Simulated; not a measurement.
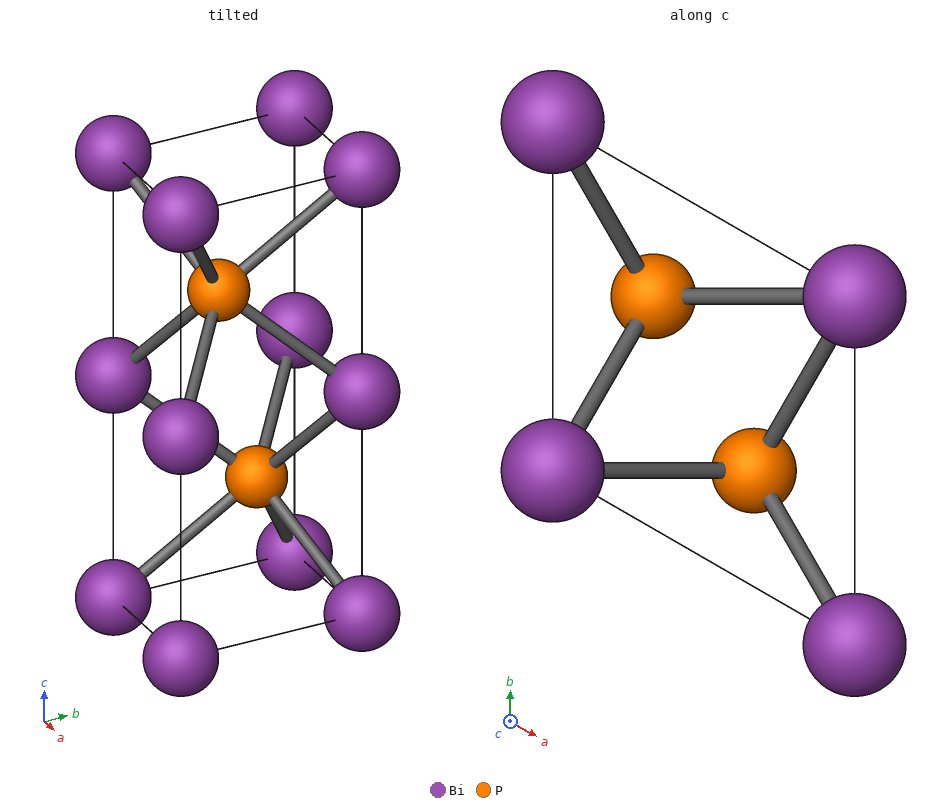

Structure drawing (ball-and-stick), viewed slightly off an axis and along the c axis. The edges of the conventional unit cell are marked.

BiP, nickel arsenide (NiAs) type, space group P6_3/mmc (No. 194), a = 4.050 Å, b = 4.050 Å, c = 7.216 Å, α = 90.00°, β = 90.00°, γ = 120.00°. The starting point was a structure type filled with these elements by a generator (whether the compound takes this form wasn't checked). Earlier steps of the study, as a rule a relaxation of our own, may have changed the cell and positions, so they can lie some per cent off the listed ones. A calculation with the program used it as input.

This one geometry was computed with an electronic-structure code (DFT, plane waves, PAW) at four levels of theory: PBEsol, PBE with spin-orbit coupling, LDA and r2SCAN.

Which level gives the highest pressure at this volume, and what does that say about its equilibrium volume?

Highest: PBE with spin-orbit coupling (0.6 GPa), which points to the largest equilibrium volume. Lowest, with the smallest volume: LDA (-4.2 GPa). Levels within 0.5 GPa of each other can't be told apart.

How does the band gap change with the level of theory?

All levels give a metal, though semilocal functionals underestimate gaps and can close a small one.

Collect the results in a table.

| level | cutoff (eV) | k-mesh of the run's cell | gap (eV) | pressure (GPa) |
| --- | --- | --- | --- | --- |
| PBEsol | 420 | 10×10×6 | metal | -2.9 |
| PBE with spin-orbit coupling | 420 | 10×10×6 | metal | 0.6 |
| LDA | 420 | 10×10×6 | metal | -4.2 |
| r2SCAN | 500 | 10×10×6 | metal | -1.0 |

Gaps are taken on the k-mesh, the band path or extra points of each run.

Wall time of the runs with 4 atoms in the input: PBEsol single point, 4.5 s; LDA single point, 4.5 s; r2SCAN single point, 13 s; PBE single point with spin-orbit coupling, 39 s. They ran on 2 threads of Arm Neoverse V1. Launch command: `dft run input.yaml --threads 2 --pin off --max-ram 2662MiB --backend cpu --events-out ev --progress --plain --runs-dir out`. The times give a sense of scale, and aren't a controlled comparison. The hosts were shared, and the program was a development build.
